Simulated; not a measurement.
# SiC/NbB2: a contact from a semiconductor to a metal, part 4 of 6

Aim: where the metal's Fermi level sits in the semiconductor's gap in SiC/NbB2, and what the stack passes. The semiconductor is SiC zinc blende(111), undoped, with its far face capped by hydrogen, and the metal is NbB2 AlB2(0001), with SiC wurtzite(0001) between them (whole bilayers). After relaxation the nearest pair at the metal is B–Si at 2.87 Å, at a slant, too long for a bond. The common net has a side of 3.09 Å, which strains the semiconductor by -0.2 %, the layer between by +0.0 % and the metal by -0.6 %, against typed lattice constants near PBE's. The first steps treat the bulk crystals alone.

PBE DFT, plane waves, PAW files; PAW set soft_1 (the session's first sound run).

So far. Step 4 (Relaxing the interfaces): The largest force component on a free atom ends at 0.0084 eV/Å. At one or more of this run's solves the program warned of density in the dipole ramp over its bound, where dipole, forces and levels can be off.

## (5) T(E) from the semiconductor into the metal, atomic planes in the barrier 8, gap between the electrodes 12.47 Å

This step: PBE DFT, plane waves, PAW files; ballistic transmission by layer matching between semi-infinite leads; PAW set soft_1.

System of this step: SiC/NbB2. The cell holds 41 atoms: 11 C, 11 Si, 12 B, 6 Nb and 1 H. Its edges and angles: a = 3.090 Å, b = 3.090 Å, c = 61.800 Å, α = 90.0°, β = 90.0°, γ = 120.0°. Regions: left electrode, 14 atoms (7 C and 7 Si); barrier, 8 atoms (4 C and 4 Si); right electrode, 18 atoms (12 B and 6 Nb). Vacuum lies along c.

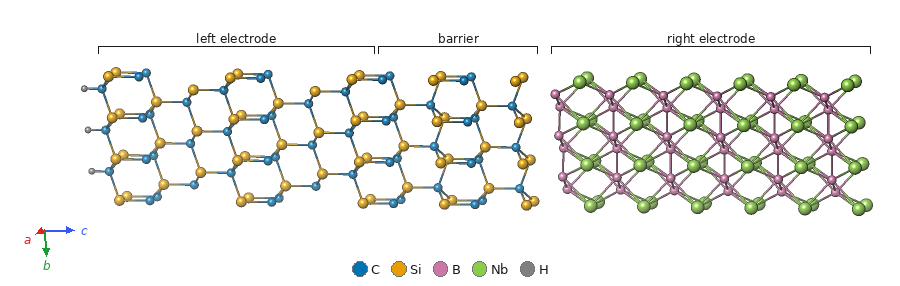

The cell of this step (carbon blue, silicon orange, boron pink, niobium green, hydrogen grey). Bonds to atoms that aren't drawn are left out. 1×3×1 cells are drawn. Some periodic images of atoms are drawn too.

The semiconductor is one lead and the metal the other. The lead's open channels mark its band edges against the Fermi level.

File input.yaml:

```yaml
crystal:
  lattice:
    - [3.09, 0.0, 0.0]
    - [-1.545, 2.6760184977, 0.0]
    - [0.0, 0.0, 61.799749681]
  atoms:
    - { symbol: C, position: [0.66666667, 0.33333333, 0.1310684921] }
    - { symbol: Si, position: [0.0, 0.0, 0.1413136169] }
    - { symbol: C, position: [0.0, 0.0, 0.1720012601] }
    - { symbol: Si, position: [0.33333333, 0.66666667, 0.182246385] }
    - { symbol: C, position: [0.33333333, 0.66666667, 0.2129340282] }
    - { symbol: Si, position: [0.66666667, 0.33333333, 0.2231791531] }
    - { symbol: C, position: [0.66666667, 0.33333333, 0.2538667963] }
    - { symbol: Si, position: [0.0, 0.0, 0.2641119211] }
    - { symbol: C, position: [0.0, 0.0, 0.2947995644] }
    - { symbol: Si, position: [0.33333333, 0.66666667, 0.3050446892] }
    - { symbol: C, position: [0.33333333, 0.66666667, 0.3357323324] }
    - { symbol: Si, position: [0.66666667, 0.33333333, 0.3459774573] }
    - { symbol: C, position: [0.66666667, 0.33333333, 0.376653907] }
    - { symbol: Si, position: [0.0, 0.0, 0.3869041726] }
    - { symbol: C, position: [0.0, 0.0, 0.4175847663] }
    - { symbol: Si, position: [0.33333333, 0.66666667, 0.42790374] }
    - { symbol: C, position: [0.33333333, 0.66666667, 0.458676776] }
    - { symbol: Si, position: [0.0, 0.0, 0.4689862103] }
    - { symbol: C, position: [0.0, 0.0, 0.4997697554] }
    - { symbol: Si, position: [0.33333333, 0.66666667, 0.5100950017] }
    - { symbol: C, position: [0.33333333, 0.66666667, 0.5410363868] }
    - { symbol: Si, position: [0.0, 0.0, 0.5517619139] }
    - { symbol: B, position: [0.33333333, 0.66666667, 0.5891903362] }
    - { symbol: B, position: [0.66666667, 0.33333333, 0.5881140196] }
    - { symbol: Nb, position: [0.0, 0.0, 0.6164726177] }
    - { symbol: B, position: [0.33333333, 0.66666667, 0.6429473522] }
    - { symbol: B, position: [0.66666667, 0.33333333, 0.6429473522] }
    - { symbol: Nb, position: [0.0, 0.0, 0.6700344168] }
    - { symbol: B, position: [0.33333333, 0.66666667, 0.6971214813] }
    - { symbol: B, position: [0.66666667, 0.33333333, 0.6971214813] }
    - { symbol: Nb, position: [0.0, 0.0, 0.7242085458] }
    - { symbol: B, position: [0.33333333, 0.66666667, 0.7512956103] }
    - { symbol: B, position: [0.66666667, 0.33333333, 0.7512956103] }
    - { symbol: Nb, position: [0.0, 0.0, 0.7783826748] }
    - { symbol: B, position: [0.33333333, 0.66666667, 0.8054697393] }
    - { symbol: B, position: [0.66666667, 0.33333333, 0.8054697393] }
    - { symbol: Nb, position: [0.0, 0.0, 0.8325568038] }
    - { symbol: B, position: [0.33333333, 0.66666667, 0.8596438683] }
    - { symbol: B, position: [0.66666667, 0.33333333, 0.8596438683] }
    - { symbol: Nb, position: [0.0, 0.0, 0.8867309328] }
    - { symbol: H, position: [0.66666667, 0.33333333, 0.1132690672] }
kpoints:
  mp_grid: { grid: [12, 12, 1] }
scf:
  occupations: { method: fermi_dirac, width: 0.1 }
  max_iter: 150
hamiltonian:
  xc: pbe
  pseudopotentials: { kind: paw, paw: { folder: soft_1 } }
efield:
  axis: 3
  dipole_correction: true
output:
  transmission:
    kmesh: [18, 18]
    e_range: [-2.5, 2.5]
    de: 0.05
    leads: [[5, 7], [31, 34]]
  dos: { projected: true, e_range: [-6, 5], de: 0.05 }
  write_potential: true
  write_density: true
  volumetric_format: npy
  elf: true
```

Command:

```console
dft run input.yaml --threads 4 --pin off --max-ram 10240MiB --backend cpu --events-out ev --progress --plain --runs-dir out
```

Numbers of over 12 decimals in the logs are rounded to 6 here.

Log:

```text
[...]
Crystal: 41 atoms, lattice volume = 511.016 Å³
Basis set: ecut = 420 eV, 9975 PW (Γ)
Bands: 143, of which v1, the nominal top of the filled ones, is band 102 counted from 1 (101 counted from 0)
Symmetry: 6 space group operations
[...]
k-points: 19 of 144 (time reversal used)
[...]
SCF iter   1: F=—  HF=-39011.489056 eV  |F-HF|=—  |Δ(HF+E_count)|=         —  Δρ=1.32e-1  dr2=3.53e2  ethr=3.10e-3  p=0.005 e·Å  D=1.61e-3 V/Å  ΔV_dip=-0.10 eV  dr2_dipole=7.92e1  V_vac-E_F(+/−)=7.20/7.35 eV  ⟨swp⟩=8.4  Hψ=15274  notcnv=0  defer=149
[...]
SCF iter  28: F=-38968.922401 eV  HF=-38968.922401 eV  |F-HF|=8.97e-8  |Δ(HF+E_count)|=   4.50e-8  Δρ=1.39e-6  dr2=8.08e-8  ethr=4.93e-11  p=-0.078 e·Å  D=-2.75e-2 V/Å  ΔV_dip=1.70 eV  dr2_dipole=1.65e-8  V_vac-E_F(+/−)=4.58/2.91 eV  ⟨swp⟩=24.8  Hψ=17193  notcnv=0
[...]
SCF 1 converged in 28 iterations: F = -38968.922401 eV  dr2 = 8.08e-8
[...]
transmission: 165 of 1628 steps passed
transmission: 329 of 1628 steps passed
[...]
transmission: 1628 of 1628 steps passed
WARN: The output density's exchange-correlation potential varies sharply where the density is thin. Do not read a vacuum level from v_tot or v_xc, or from such a field of the output density. On a cell that repeats whose density bears no net charge and no dipole along the vacuum's axis use v_es (v_loc + v_h of the components); under efield.dipole_correction with no amplitude use v_es + v_field, which holds any externa [...]
SCF converged after 28 iterations
Free energy (F): -38968.922401 eV
[...]
Internal energy: -38968.686387 eV  (E = F + TS)
E sigma→0 (E₀):  -38968.804394 eV
Entropy (-TS):   -0.236014 eV (-5.756 meV/atom)
Fermi energy:    9.936820 eV
Dipole field:    D = -0.027358 V/Å  (p = -0.077260 e·Å, saw-weighted, corrected)
Work function:   Φ+ = 4.5744 eV (in doubt: plateau slope 2.3e-1 eV/Å)   Φ− = 2.9183 eV
[...]
--- Band table (eV; the first three rows and the last of 19) ---
  k-point 0: bands = [... 98 lower, 8.7888, 9.2095, 9.3490, 9.3490, 9.3655, 9.3655, 9.5559, 9.9025, ... 37 higher]
  k-point 1: bands = [... 98 lower, 9.0321, 9.0962, 9.2329, 9.4318, 9.7609, 9.7638, 9.7834, 10.0598, ... 37 higher]
  k-point 2: bands = [... 98 lower, 8.9742, 9.4124, 9.4333, 9.7415, 9.8899, 10.0377, 10.0983, 10.1885, ... 37 higher]
  k-point 18: bands = [... 98 lower, 9.2762, 9.2763, 10.2916, 10.2968, 10.3243, 11.0528, 11.1515, 11.2036, ... 37 higher]
--- Transmission ---
  basis      : 73 plane waves across, 44 finite elements along
  points     : 37, standing for a mesh of 18 x 18
  energies   : 101 from -2.500000 to 2.500000 eV about the Fermi level, 0.050000 eV apart; the leads are filled to 0.000000 eV, and channels, transmission and decay are at 0.000000 eV
  crystal 0  : C1Si1, at the sites [5, 7], period 2.5296 Å, over 21.50 Å; its Hamiltonian steps by up to 14.3 meV
    offset         : up to 0.0000 Å between an atom of the period and one for which it stands
    channels       : 0.000000e0 a spin
    conductance    : none, the energies end too early or step too widely for 300 K: set another output.transmission.e_range or a lower de, or, where they end at an eighth of basis.ecutwfc, a higher one
    slowest decay  : 0.0762 /Å at (0.5000, 0.0000)
  crystal 1  : Nb1B2, at the sites [31, 34], period 3.3479 Å, over 16.74 Å; its Hamiltonian steps by up to 17.6 meV
[...]
channels       : 1.330247e0 a spin
[...]
slowest decay  : 0.0452 /Å at (0.3333, 0.3333)
  junction   : crystal 0 to crystal 1, 19.48 to 44.49 Å
    transmission   : 0.000000e0 a spin
[...]
```

It took 7.9 min on 4 threads of Arm Neoverse N1, shared host; peak memory 2.7 GiB; 31 min of CPU time.

This step gave:

| Item | Value |
| --- | --- |
| free energy | -38968.9224 eV |
| Fermi energy | 9.937 eV |
| level to which the leads are filled | 0 eV from the Fermi level |
| transmission at the Fermi level (a spin, zone mean) | 0 |
| channels of the lower lead | 0 |
| channels of the upper lead | 1.330 |
| potential step in the lower lead | 14.3 meV |
| potential step in the upper lead | 17.6 meV |

One spin. Transmission, zone mean against energy, zero at the Fermi level:

```
energy (eV)  transmission, zone mean
     -2.500                    0.109
     -2.350                    0.133
     -2.000                   0.0706
     -1.500                   0.0317
     -1.000                        0
     -0.500                        0
      0.000                        0
      0.500                   2.0e-4
      1.000                  0.00191
      1.500                   0.0169
      2.000                   0.0677
      2.350                    0.157
      2.500                    0.167
```

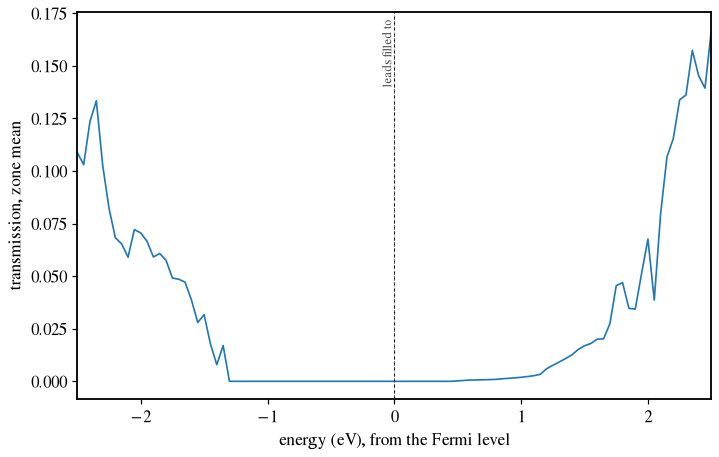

Transmission, zone mean, plotted against energy.

One spin. Table of open channels, zone mean by energy, zero at the Fermi level:

```
energy (eV)  lower lead  upper lead
    -2.5000        1.28       0.546
    -2.2500       0.972       0.343
    -2.0000       0.620       0.231
    -1.7500       0.435       0.188
    -1.5000       0.157       0.380
    -1.2500           0       0.528
    -1.0000           0       0.756
    -0.7500           0       0.904
    -0.5000           0       0.997
    -0.2500           0        1.13
     0.0000           0        1.33
     0.2500      0.0278        1.58
     0.5000      0.0648        1.77
     0.7500       0.139        2.00
     1.0000       0.176        2.00
     1.2500       0.306        1.85
     1.5000       0.343        1.87
     1.7500       0.472        1.75
     2.0000       0.528        1.56
     2.2500       0.602        1.90
     2.5000        0.75        1.95
```

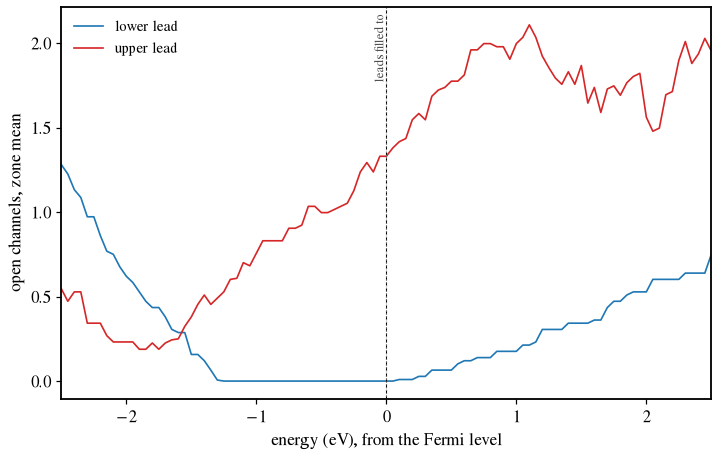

Open channels, zone mean, plotted against energy.

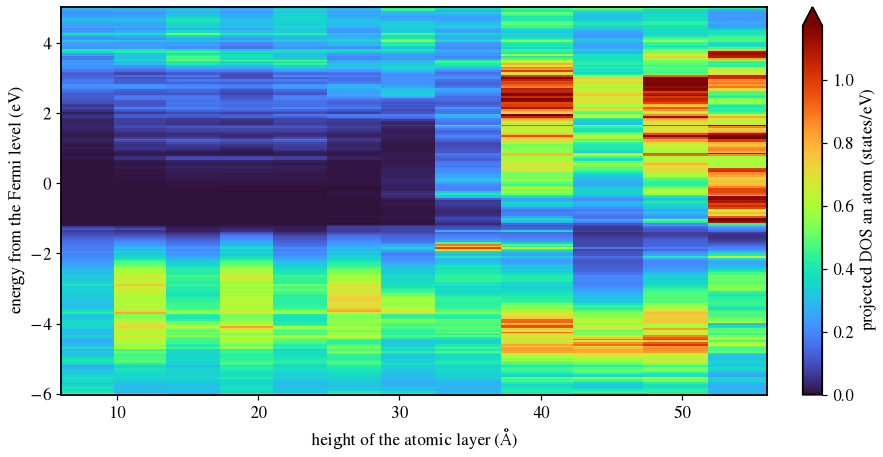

Projected DOS an atom over height of the atomic layer and energy from the Fermi level. Layers: H C Si C Si C Si C Si C Si C Si C Si C Si C Si C Si C Si B2 Nb B2 Nb B2 Nb B2 Nb B2 Nb B2 Nb; projections on atoms miss part of the total, and the computed bands can run out at the top of the range; a column is the mean of 3 neighbouring layers, the last of those left over.

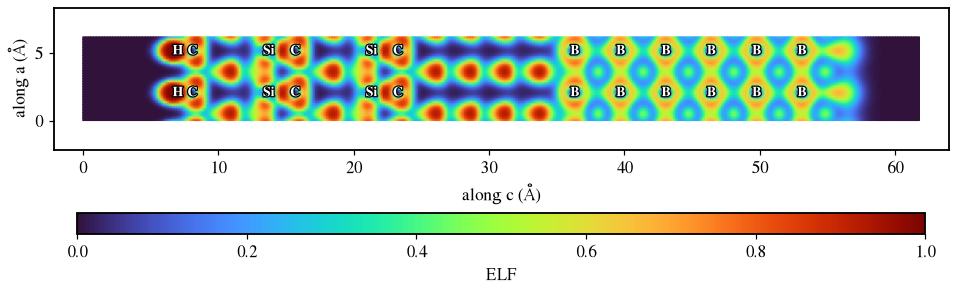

ELF in the ca plane at fractional y = 0.333, with atoms of C and Si and B and H within 0.2 Å of it. It is the smooth field of the valence electrons, not physical close to the nuclei.

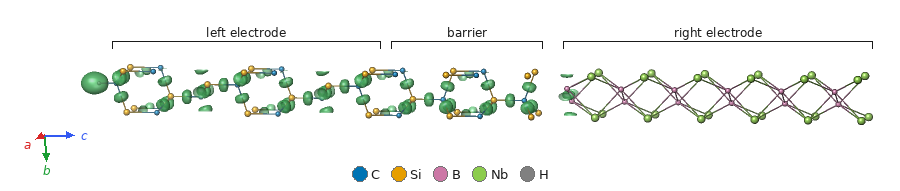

Surface of ELF = 0.85. Bonds to atoms that aren't drawn are left out. H lies hidden behind other atoms in this view.

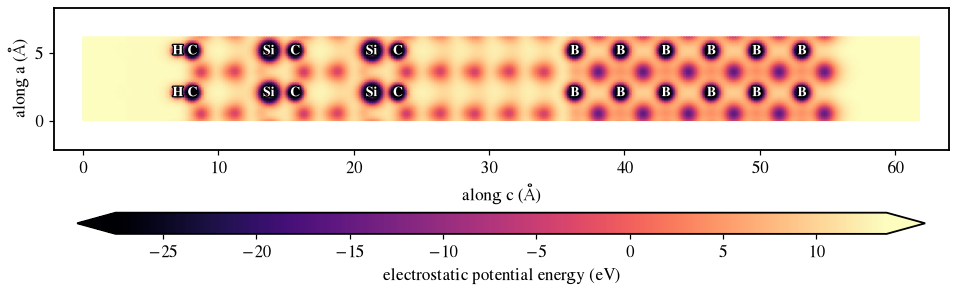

Electrostatic potential energy in the ca plane at fractional y = 0.333, with atoms of C and Si and B and H within 0.2 Å of it. With pseudopotentials it is smooth inside the atoms' cores, unlike the true potential.

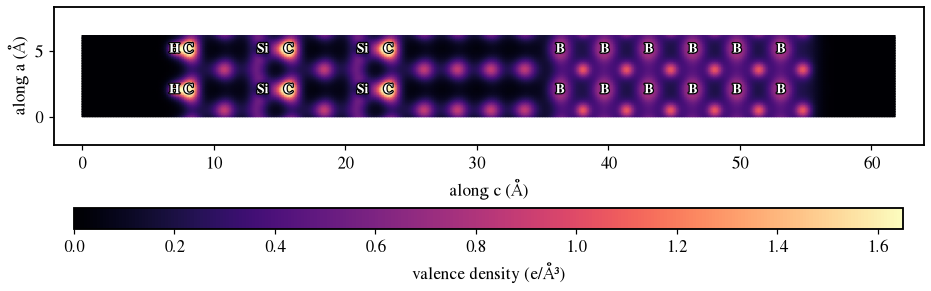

Valence density in the ca plane at fractional y = 0.333, with atoms of C and Si and B and H within 0.2 Å of it. It is the smooth field of the valence electrons, not physical close to the nuclei.

The semiconductor's channels close between -1.30 and +0.10 eV. In the worse lead the potential repeats within 18 meV, which the program lets pass. At one or more of this run's solves the program warned of density in the dipole ramp over its bound, where dipole, forces and levels can be off.

(Continued in part 5 of 6.)

[Logs are printed without paths, hosts, clocks, repeated set-up lines and the standing remarks that a program may print on its own settings, such as how far it seeks lower states.]

[Hosts, paths, dates, database ids (printed as entryN), source tags and the programs' standing remarks are cut or masked in the printed files.]
